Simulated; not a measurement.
CH₅BrInN (SMILES [CH3][In]([NH2])[Br])

Input file:

```
crystal:
  periodic: [false, false, false]
  atoms:
    - {symbol: C, position_ang: [-0.033198, 1.492210, -0.911751]}
    - {symbol: In, position_ang: [-0.372928, -0.323481, 0.144671]}
    - {symbol: N, position_ang: [0.877696, -1.687939, 0.913565]}
    - {symbol: Br, position_ang: [-2.717884, -1.136661, 0.374932]}
    - {symbol: H, position_ang: [-0.484037, 1.411961, -1.900923]}
    - {symbol: H, position_ang: [-0.513249, 2.309786, -0.373735]}
    - {symbol: H, position_ang: [1.033037, 1.693270, -1.008401]}
    - {symbol: H, position_ang: [1.806911, -1.426964, 1.205102]}
    - {symbol: H, position_ang: [0.491951, -2.378580, 1.539441]}
basis:
  gaussian: {orbitals: def2-TZVPP}
hamiltonian: {xc: pbe0, dispersion: d4}
output: {orbitals: {seedname: orbitals}}
```

Run with:

```sh
dft run in.yaml --threads 4 --pin off --events-out ev --progress --plain --max-ram 10444MiB
```

Geometry: PBE0-D4/def2-TZVP; core potentials replace the inner electrons of In.

Computed with RKS PBE0-D4/def2-TZVPP.

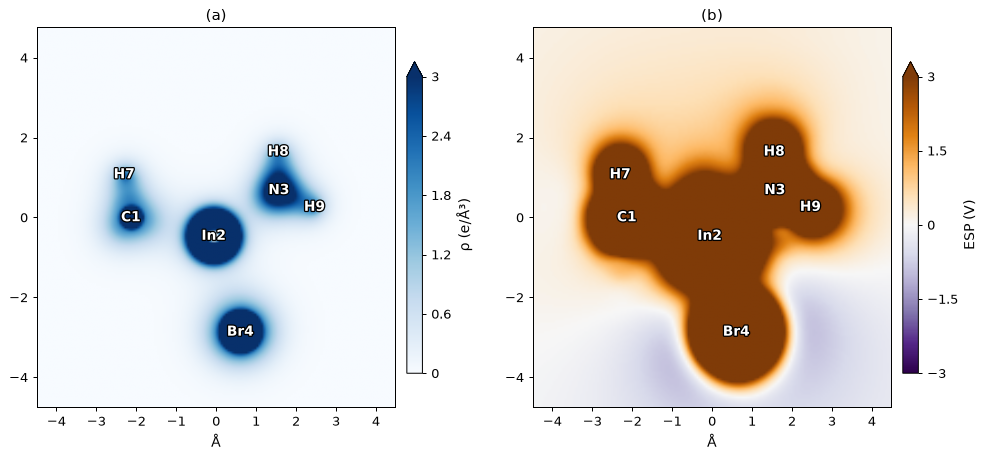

Figure 1. (a) electron density; (b) molecular electrostatic potential on the plane of atoms C1, In2 and Br4.

Q: Describe what can be read from this map.

A:
- Atoms in the plane: C, In, N, Br and H.
- In–N (2.00 Å): the density is about 0.81 e/Å³ at the midpoint.
- C–In (2.13 Å): ρ at the midpoint is about 0.71 e/Å³.
- In–Br (2.49 Å): the density is about 0.5 e/Å³ at the midpoint.
- N–H (1.01 Å): the density is about 2.9 e/Å³ at the midpoint.
- C–H (1.09 Å): the density is about 2 e/Å³ at the midpoint.
- In this plane, outside the dense part of the molecule, the potential is most negative (−0.9 V) near Br4.

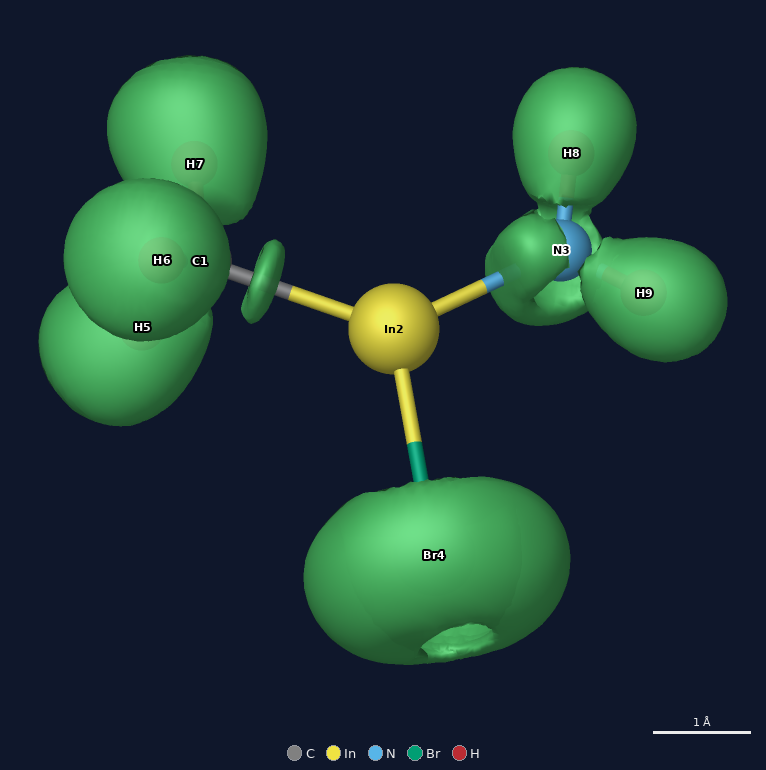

Figure 2. Isosurface of the electron localisation function at 0.8 (green), seen at a tilt. Core shells and regions of very low density are left out.

Q: Where are the electrons localised?

A: The ELF exceeds this value in three regions around hydrogen nuclei, one lobe of the valence shell of C pointing towards In (polar bonds), one ring or bowl of non-bonding electrons around Br and one joined region spread over several atoms (H, N), in which their bonds and any lone pairs are merged. Profiles from the grid: In–N (2.00 Å): the ELF peaks at about 0.85 in the valence shell of N, 0.6 Å from its nucleus, and drops to about 0.15 between the two atoms. C–In (2.13 Å): the ELF peaks at about 0.90 in the valence shell of C, 0.7 Å from its nucleus, and drops to about 0.20 between the two atoms.

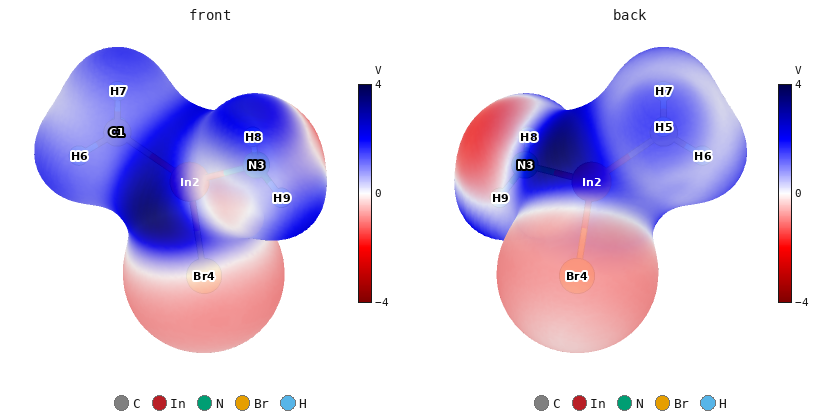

Figure 3. The molecular electrostatic potential painted on the density surface at 0.004 e/bohr³, seen from the front and from behind; red is negative and blue positive.

Q: Where is the surface potential most negative and most positive?

A: The most negative region (about −1.5 V, or −35 kcal/mol for a unit charge) lies over N3, the most positive (about +3.7 V, or +85 kcal/mol for a unit charge) over In2. N3 is a likely acceptor of a hydrogen bond.

A run of the PBE0-D4/def2-TZVPP single point behind this (9 atoms in its input) needed 1.8 s on 4 threads of Intel Xeon 6975P-C. The host was shared, so the time is rough. The program was a development build.
